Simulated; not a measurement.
The neutral einsteinium atom; electrons: [Rn] 5f9.5 7s2 7p1.5. Method: scalar-relativistic Kohn-Sham, PBE, spin-unpolarised, spherical densities, finite nucleus; computed with the in-house radial solver.

```
Z 99
configuration [Rn] 5f9.5 7s2 7p1.5
relativity scalar-relativistic
functional pbe,pbe
spin unpolarised
nucleus finite rms 5.8505 fm
c 137.035999084
```

Wanted: the radial probability densities P² of 5d, 5f, 6s and 5p.

5p: outer maximum at 0.619 bohr, ⟨r⟩ = 0.654 bohr, 3 nodes, eigenvalue −284.9 eV; 5d: outer maximum at 0.690 bohr, ⟨r⟩ = 0.755 bohr, 2 nodes, eigenvalue −144.0 eV; 5f: outer maximum at 0.838 bohr, ⟨r⟩ = 1.08 bohr, 1 node, eigenvalue −15.5 eV; 6s: outer maximum at 1.15 bohr, ⟨r⟩ = 1.26 bohr, 5 nodes, eigenvalue −68.1 eV.

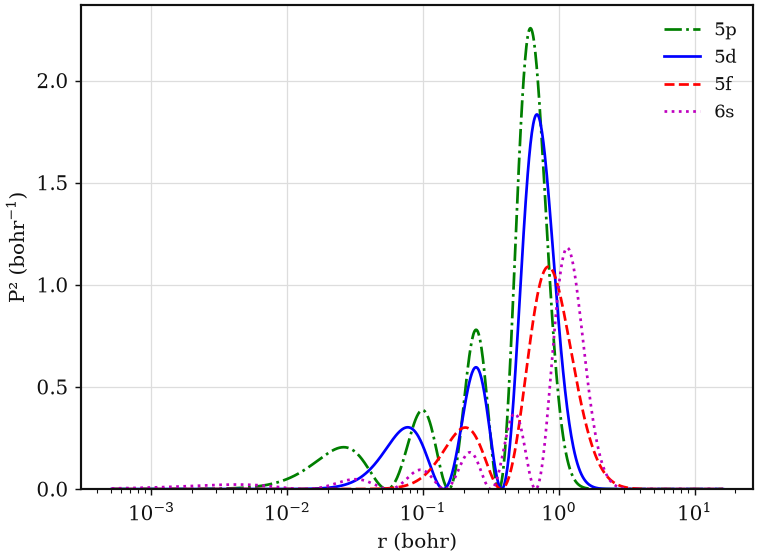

Time and hardware: the run behind this needed 0.17 s (wall time) on one thread (processor not recorded).
